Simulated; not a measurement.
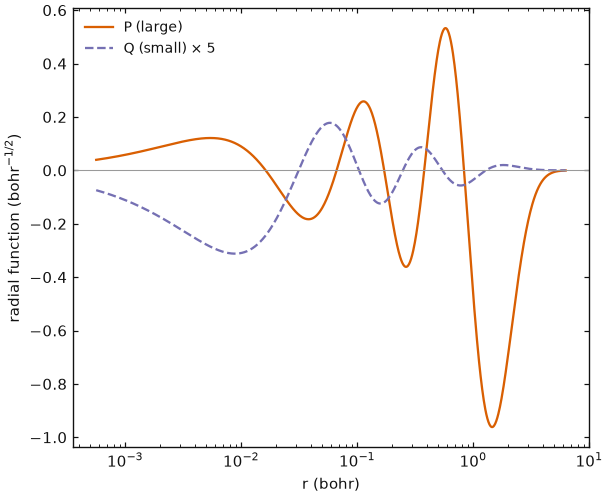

The Ac³⁺ ion; electrons: [Rn]. Theory: Dirac Kohn-Sham, BLYP, spin-unpolarised, spherical densities, point nucleus (computed with the in-house radial solver).

```
Z 89
configuration [Rn]
relativity Dirac
functional b88,lyp
spin unpolarised
j_filling average
nucleus point
c 137.035999084
```

Launched within a batch that task.json describes:
```bash
python run_ks.py task.json out
```

The plot shows the large and small radial components of one occupied spinor.

Which spinor (n, l, j) is it?

Answer. It is 6s1/2. The spinor has κ = −1: the large component has l = 0 and 5 radial nodes (r = 0.0163, 0.0667, 0.171, 0.380 and 0.836 bohr), the small one has l = 1. The small component carries 0.025 % of the norm; ⟨r⟩ = 1.59 bohr and the eigenvalue is −61.7 eV. The nodes of P give n − l − 1 and its extent picks the shell; Q has as many nodes as P for κ < 0 and one more for κ > 0.

The run behind this took 0.19 s (wall time) on one thread (processor not recorded).
